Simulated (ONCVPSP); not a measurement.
# An ONCV potential for molybdenum, from input to tests

Do these settings give a usable potential? It is generated, then checked for transferability, scattering, ghosts and hardness.

Method: ONCVPSP 4.0.1.1 (patched build), PBE, scalar-relativistic.

### Step 1. The atom and the settings

Typed settings, in words:

```
element                 : molybdenum (Mo, Z = 42)
type                    : optimised norm-conserving Vanderbilt (ONCV)
frozen core             : [Ar] 3d10
valence charge          : 14
reference configuration : 4s2 4p6 4d5 5s1
partial waves           : 4s+5s: rc 1.60 bohr, ncon 3, nbas 6, qcut 8.1 1/bohr, 2 projectors; 4p: rc 1.20 bohr, ncon 4, nbas 7, qcut 7.3 1/bohr, 2 projectors, debl 1.3 Ha; 4d: rc 1.80 bohr, ncon 5, nbas 10, qcut 5.8 1/bohr, 1 projector
local potential         : polynomial inside 0.80 bohr (lpopt 3, dvloc0 -1 Ha)
core correction         : polynomial model core, fcfact 0.15
```

An earlier all-electron run gives the scale for the radii.

All-electron outer shells of the reference configuration (PBE, scalar-relativistic, ld1.x):

```csv
shell,level (eV),outermost node (bohr),outermost maximum (bohr)
3d,-220.98,–,0.32
4s,-64.35,0.51,0.99
4p,-38.49,0.52,1.08
5s,-4.09,1.34,2.93
4d,-3.75,0.53,1.38
5p,-1.04,1.54,4.11
```

### Step 2. Generation

File Mo.dat:

```
# ATOM AND REFERENCE CONFIGURATION
# atsym  z   nc   nv     iexc    psfile
  Mo 42.00    6    4        4      upf
#
#   n    l    f
    1    0    2.00
    2    0    2.00
    2    1    6.00
    3    0    2.00
    3    1    6.00
    3    2   10.00
    4    0    2.00
    4    1    6.00
    4    2    5.00
    5    0    1.00
#
# PSEUDOPOTENTIAL AND OPTIMIZATION
# lmax
    2
#
#   l,   rc,      ep,       ncon, nbas, qcut
    0    1.60    0.00    3    6    8.10
    1    1.20    0.00    4    7    7.30
    2    1.80    0.00    5   10    5.80
#
# LOCAL POTENTIAL
# lloc, lpopt,  rc(5),   dvloc0
    4    3    0.80   -1.00
#
# VANDERBILT-KLEINMAN-BYLANDER PROJECTORs
# l, nproj, debl
    0    2    0.70
    1    2    1.30
    2    1    0.50
#
# MODEL CORE CHARGE
# icmod, fcfact, rcfact
    1    0.15    0.00
#
# LOG DERIVATIVE ANALYSIS
# epsh1, epsh2, depsh
   -4.00    5.00    0.02
#
# OUTPUT GRID
# rlmax, drl
    6.00    0.01
#
# TEST CONFIGURATIONS
# ncnf
    4
# nvcnf
#   n    l    f
    4
    4    0    2.00
    4    1    6.00
    4    2    5.00
    5    0    0.00
#
    4
    4    0    2.00
    4    1    6.00
    4    2    4.00
    5    0    0.00
#
    4
    4    0    2.00
    4    1    6.00
    4    2    3.00
    5    0    0.00
#
    5
    4    0    2.00
    4    1    6.00
    4    2    5.00
    5    0    0.00
    5    1    1.00
#
```

On the command line:

```sh
$ oncvpsp.x < Mo.dat > Mo.out
```

Output in Mo.out (without the consistency checks and plot data):

```text
ONCVPSP  (Optimized Norm-Conservinng Vanderbilt PSeudopotential)
scalar-relativistic version 4.0.1.1, modified

#   n    l    f        energy (Ha)
    1    0    2.00    -7.2847040E+02
    2    0    2.00    -1.0288456E+02
    2    1    6.00    -9.1975058E+01
    3    0    2.00    -1.7512271E+01
    3    1    6.00    -1.3936975E+01
    3    2   10.00    -8.1208295E+00
    4    0    2.00    -2.3647141E+00
    4    1    6.00    -1.4143201E+00
    4    2    5.00    -1.3792070E-01
    5    0    1.00    -1.5018184E-01

Reference configufation results
  iterations    29
  all-electron total energy (Ha)   -4.04861934D+03

Begin loop to  construct optimized pseudo wave functions
and semi-local pseudopoentials for all angular momenta

Calculating optimized projector #   1

 for l=   0

    Fraction of norm inside rc  0.895024
    Optimizing pswf for qcut=   8.09 a_B^-1,  ecut=  32.72 Ha
    Residual kinetic energy error=  2.75D-06 Ha

    Energy error per electron        Cutoff
         Ha          eV             Ha
         0.01000     0.27211       17.68
         0.00100     0.02721       22.61
         0.00010     0.00272       26.56
         0.00001     0.00027       30.32

Calculating optimized projector #   2

 for l=   0

    Fraction of norm inside rc  0.038223
    Optimizing pswf for qcut=   8.09 a_B^-1,  ecut=  32.72 Ha
    Residual kinetic energy error=  3.62D-07 Ha

    Energy error per electron        Cutoff
         Ha          eV             Ha
         0.01000     0.27211       12.71
         0.00100     0.02721       19.37
         0.00010     0.00272       24.42
         0.00001     0.00027       28.39

WARNING wellstate: negative energy specified for n= 5 l=  1
WARNING scattering state with energy  0.25000000
WARNING will be used for the first projector

   Wellstate for l =  1  n =  5
     eigenvalue =   0.2500
     asymptotic potential =   0.7500
     half-point radius =  4.0181

Calculating optimized projector #   1

 for l=   1

    Fraction of norm inside rc  0.510403
    Optimizing pswf for qcut=   7.29 a_B^-1,  ecut=  26.58 Ha
    Residual kinetic energy error=  2.32D-03 Ha

    Energy error per electron        Cutoff
         Ha          eV             Ha
         0.01000     0.27211       20.56
         0.00100     0.02721       41.73
         0.00010     0.00272       92.44
         0.00001     0.00027      108.30

Calculating optimized projector #   2

 for l=   1

    Fraction of norm inside rc  0.064225
    Optimizing pswf for qcut=   7.29 a_B^-1,  ecut=  26.58 Ha
    Residual kinetic energy error=  5.38D-04 Ha

    Energy error per electron        Cutoff
         Ha          eV             Ha
         0.01000     0.27211        8.59
         0.00100     0.02721       24.23
         0.00010     0.00272       51.88
         0.00001     0.00027      133.87

Calculating optimized projector #   1

 for l=   2

    Fraction of norm inside rc  0.513567
    Optimizing pswf for qcut=   5.81 a_B^-1,  ecut=  16.86 Ha
    Residual kinetic energy error=  1.09D-03 Ha

    Energy error per electron        Cutoff
         Ha          eV             Ha
         0.01000     0.27211       13.00
         0.00100     0.02721       17.18
         0.00010     0.00272       71.48
         0.00001     0.00027      113.31

Construct Vanderbilt / Kleinmman-Bylander projectors

B matrix Hermiticity error, ll=   0
   1   2    1.8965E-04

  Orthonormal projector coefficients  1.8133E+01  1.7110E+00

B matrix Hermiticity error, ll=   1
   1   2    1.7700E-04

  Orthonormal projector coefficients  1.4483E+01  2.7817E+00

Model core correction analysis
  based on d2Exc/dn_idn_j

d2excae - all-electron derivatives

   -3.404278D-02   -2.974341D-02   -1.372441D-02   -1.252432D-03
   -2.986495D-02   -2.747365D-02   -1.402810D-02   -8.866963D-04
   -1.428241D-02   -1.465260D-02   -9.309893D-03   -2.624892D-04
   -1.564480D-03   -1.337570D-03   -7.296945D-04   -1.069271D-04

d2excps - pseudofunction derivatives with no core correction

   -3.940874D-02   -3.308264D-02   -1.465910D-02   -1.790025D-03
   -3.320485D-02   -2.984514D-02   -1.485976D-02   -1.211385D-03
   -1.521813D-02   -1.548527D-02   -9.681188D-03   -3.385302D-04
   -2.102652D-03   -1.662963D-03   -8.065431D-04   -1.524104D-04

rms 2nd derivative error    1.949339E-03

Polynomial model core charge

d2excps - pseudofunction derivatives with core correction

   -3.226506D-02   -2.913917D-02   -1.387606D-02   -1.154921D-03
   -2.926060D-02   -2.773404D-02   -1.449792D-02   -8.454777D-04
   -1.443399D-02   -1.512240D-02   -9.676606D-03   -2.527027D-04
   -1.466914D-03   -1.296289D-03   -7.199478D-04   -9.902861D-05

rms 2nd derivative error    5.363646E-04

Pseudoatom total energy  -68.069728

Diagnostic tests using Vanderbilt-Kleinman-Bylander pseudopotentials
  1 or more projectors used as specified by nproj input data

   l    rcore       rmatch      e in        delta e   norm test  slope test

   0   1.6000541   1.6486352  -2.3647141  -0.0000053   1.0001294   1.0001285
   0   1.6000541   1.6486352  -0.1501818   0.0000037   1.0000510   1.0000446

   1   1.2006919   1.2371475  -1.4143201  -0.0000203   1.0001245   1.0001715
   1   1.2006919   1.2371475   0.2500000   0.0000057   1.0003412   1.0003412

   2   1.8034092   1.8581646  -0.1379207   0.0000004   1.0000013   1.0000050

 Testing for bound ghosts
   n   l    E NL Schr. Eq   E Basis Diag.   E Cutoff

   1   0       -2.364719       -2.364620     49.98
   2   0       -0.150178       -0.045176     49.98

   2   1       -1.414340       -1.412016    153.63

   3   2       -0.137920       -0.130977    136.12

 Testing for highly-localized positive-energy ghosts
       l    <radius>/rc     E Basis Diag.   E Cutoff

       0        0.241911        0.932752     49.98  WARNING - GHOST(+)

Test configuration 0

   n   l     f        eae           eps        diff
   1   0  2.0000 -728.47039780
   2   0  2.0000 -102.88456092
   2   1  6.0000  -91.97505839
   3   0  2.0000  -17.51227143
   3   1  6.0000  -13.93697492
   3   2 10.0000   -8.12082945
   4   0  2.0000   -2.36471407   -2.36471936   -5.29D-06
   4   1  6.0000   -1.41432009   -1.41434043   -2.03D-05
   4   2  5.0000   -0.13792070   -0.13792032    3.75D-07
   5   0  1.0000   -0.15018184   -0.15017817    3.67D-06

    Total energies and differences
      AE_ref= -4.04861934D+03  AE_tst= -4.04861934D+03  dif=  0.00D+00
      PS_ref= -6.80697277D+01  PS_tst= -6.80697277D+01  dif= -9.95D-14
      PSP excitation error=  9.95D-14

Test configuration 1

   n   l     f        eae           eps        diff
   1   0  2.0000 -728.71926635
   2   0  2.0000 -103.12951684
   2   1  6.0000  -92.22026278
   3   0  2.0000  -17.75824307
   3   1  6.0000  -14.18292710
   3   2 10.0000   -8.36647840
   4   0  2.0000   -2.61340332   -2.61395009   -5.47D-04
   4   1  6.0000   -1.66434364   -1.66460698   -2.63D-04
   4   2  5.0000   -0.38270971   -0.38270150    8.21D-06

    Total energies and differences
      AE_ref= -4.04861934D+03  AE_tst= -4.04836612D+03  dif=  2.53D-01
      PS_ref= -6.80697277D+01  PS_tst= -6.78164522D+01  dif=  2.53D-01
      PSP excitation error= -5.92D-05

Test configuration 2

   n   l     f        eae           eps        diff
   1   0  2.0000 -729.15509199
   2   0  2.0000 -103.56975447
   2   1  6.0000  -92.66017218
   3   0  2.0000  -18.19629598
   3   1  6.0000  -14.62097519
   3   2 10.0000   -8.80496008
   4   0  2.0000   -3.04115194   -3.04116182   -9.88D-06
   4   1  6.0000   -2.08554804   -2.08551856    2.95D-05
   4   2  4.0000   -0.76537044   -0.76529993    7.05D-05

    Total energies and differences
      AE_ref= -4.04861934D+03  AE_tst= -4.04779792D+03  dif=  8.21D-01
      PS_ref= -6.80697277D+01  PS_tst= -6.72482783D+01  dif=  8.21D-01
      PSP excitation error= -3.10D-05

Test configuration 3

   n   l     f        eae           eps        diff
   1   0  2.0000 -729.67518224
   2   0  2.0000 -104.09668637
   2   1  6.0000  -93.18668284
   3   0  2.0000  -18.71737570
   3   1  6.0000  -15.14202315
   3   2 10.0000   -9.32684735
   4   0  2.0000   -3.53901479   -3.53801354    1.00D-03
   4   1  6.0000   -2.57322110   -2.57245221    7.69D-04
   4   2  3.0000   -1.20928239   -1.20876803    5.14D-04

    Total energies and differences
      AE_ref= -4.04861934D+03  AE_tst= -4.04681509D+03  dif=  1.80D+00
      PS_ref= -6.80697277D+01  PS_tst= -6.62656661D+01  dif=  1.80D+00
      PSP excitation error=  1.84D-04

Test configuration 4

   n   l     f        eae           eps        diff
   1   0  2.0000 -728.52007829
   2   0  2.0000 -102.93243705
   2   1  6.0000  -92.02299958
   3   0  2.0000  -17.56086872
   3   1  6.0000  -13.98555348
   3   2 10.0000   -8.16925317
   4   0  2.0000   -2.41482968   -2.41517608   -3.46D-04
   4   1  6.0000   -1.46494492   -1.46511603   -1.71D-04
   4   2  5.0000   -0.18489787   -0.18488591    1.20D-05
   5   1  1.0000   -0.06408568   -0.06408637   -6.92D-07

    Total energies and differences
      AE_ref= -4.04861934D+03  AE_tst= -4.04850393D+03  dif=  1.15D-01
      PS_ref= -6.80697277D+01  PS_tst= -6.79542907D+01  dif=  1.15D-01
      PSP excitation error= -2.45D-05
```

Wall time 5.3 s (1 thread of Neoverse-N1, shared host).

The projector energies used in the p channel were -1.414, 0.250 Ha; the program set a typed value aside.

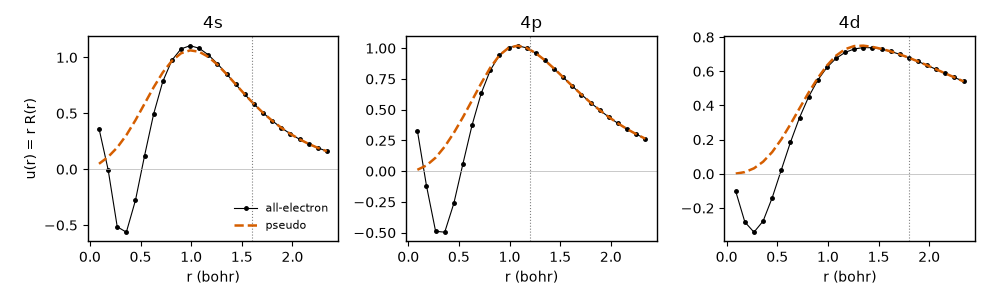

Bound waves of the atom and their pseudo partners (4s, 4p, 4d), with the matching radii dotted. The curves join 26 sampled radii, too few to resolve the innermost nodes.

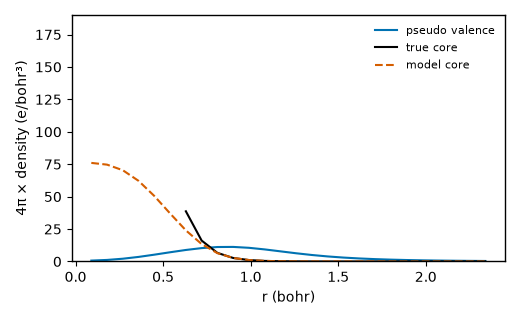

Valence density, true core and model core. The true core is left out near the nucleus, where the program caps it.

### Step 3. Transferability, from the output's test configurations

Energies count from the reference configuration 4s2 4p6 4d5 5s1; the error is all-electron less pseudo.

```csv
valence configuration,charge,ΔE all-electron (eV),error AE − PS (meV)
4s2 4p6 4d5 5s0,+1,6.890,-1.6
4s2 4p6 4d4 5s0,+2,22.352,-0.8
4s2 4p6 4d3 5s0,+3,49.096,+5.0
4s2 4p6 4d5 5s0 5p1,0,3.141,-0.7
```

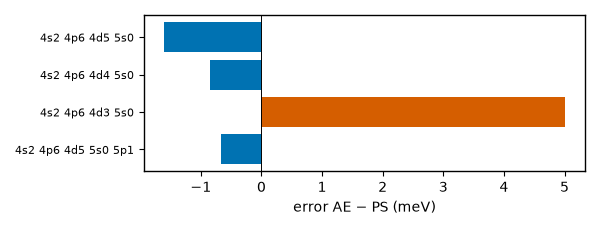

Error of the potential in each test configuration.

### Step 4. Scattering by logarithmic derivatives

Taken from the files of the generation run. The phase is arctan(r·R′/R) of the radial function R, unwrapped, with energies in Ha. A pole is an energy at which the radial function vanishes at the test radius. The pseudo phase is shifted by a multiple of π to meet the all-electron one at the reference energy. Levels narrower than the energy grid can be missing from the poles. The last column is the largest difference on the grid between −0.5 and +0.5 Ha.

| channel | radius (bohr) | reference (Ha) | poles AE | poles PS | window around the reference with phases within 0.05 rad (Ha) | largest difference near zero (rad) |
| --- | --- | --- | --- | --- | --- | --- |
| s | 1.62 | -0.15 | -1.60 | -1.60, 0.94 | below 0.9 | 0.000 |
| p | 1.22 | -1.41 | 2.89 | 2.88 | the whole range | 0.000 |
| d | 1.83 | -0.14 | 1.01 | 1.01 | below 3.2 | 0.000 |

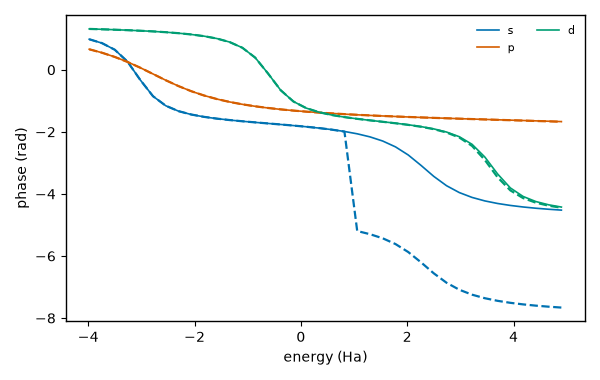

All-electron (solid) and pseudo (dashed) phases against energy.

### Step 5. Plane-wave cutoff and ghosts

From the same output: the cutoffs (Ha) at which the residual kinetic energy of the hardest occupied pseudo-wave falls to 1 and 0.1 mHa per electron are 42 Ha and 92 Ha.

The program's own ghost test: no bound ghost flagged; GHOST(+) flagged for s at 25.4 eV.

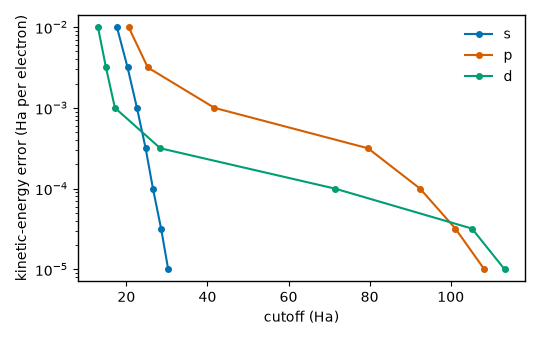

Convergence profile of the first projector's wave in each channel.

### Step 6. Outcome

| quantity | value |
| --- | --- |
| cutoffs for 1 and 0.1 mHa per electron, occupied waves | 42 Ha and 92 Ha |
| bound ghosts | none found |
| GHOST(+) flags | s at 25 eV |
| largest test error (AE − PS) | +5.0 meV, for 4s2 4p6 4d3 5s0 |
| largest phase difference near zero energy, channels read | 0.000 rad |
| rms error of d²Exc/dn², without and with the model core | 1.95 and 0.54 mHa |
| projector energies reset by the program | p: -1.414, 0.250 Ha |

What this shows: The worst unpolarised test, 4s2 4p6 4d3 5s0, is off by 5.0 meV on 49.1 eV; by total energies transferability rates as good. By its cutoff, 42 Ha for the looser tolerance, it is hard. At the looser tolerance the 4p wave is the slowest; 4s needs 23 Ha. No bound ghost shows below the valence levels. Near zero energy the phases of the channels with partial waves agree within 0.001 rad. The pseudo curves have a pole with no partner nearby in the atom's: s at 0.94 Ha. At positive energy that is a spurious or a displaced resonance. The program also flags highly localised states, GHOST(+) (s). All of this concerns the isolated atom, not yet a solid.
